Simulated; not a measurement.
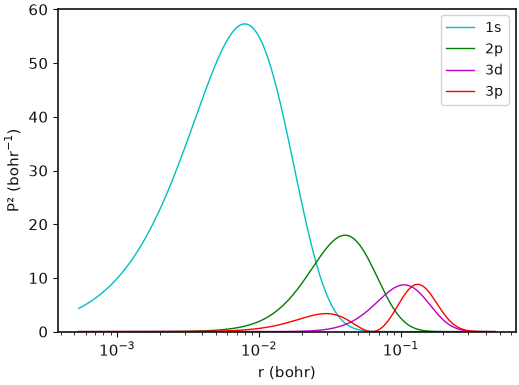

The Np⁷⁴⁺ ion; electrons: [Ar] 3d1. Method: scalar-relativistic Kohn-Sham, PBE, spin-unpolarised, spherical densities, point nucleus; computed with the in-house radial solver.

```
Z 93
configuration [Ar] 3d1
relativity scalar-relativistic
functional pbe,pbe
spin unpolarised
nucleus point
c 137.035999084
```

The plot shows the radial probability densities P² of 1s, 2p, 3p and 3d.

> Read the plot.

1s: outer maximum at 0.00795 bohr, ⟨r⟩ = 0.0134 bohr, 0 nodes, eigenvalue −125.5 keV; 2p: outer maximum at 0.0405 bohr, ⟨r⟩ = 0.0522 bohr, 0 nodes, eigenvalue −24.68 keV; 3d: outer maximum at 0.106 bohr, ⟨r⟩ = 0.125 bohr, 0 nodes, eigenvalue −9239 eV; 3p: outer maximum at 0.132 bohr, ⟨r⟩ = 0.140 bohr, 1 node, eigenvalue −10.01 keV.

Cost: the run behind this took 0.11 s of wall time on one thread (processor not recorded).
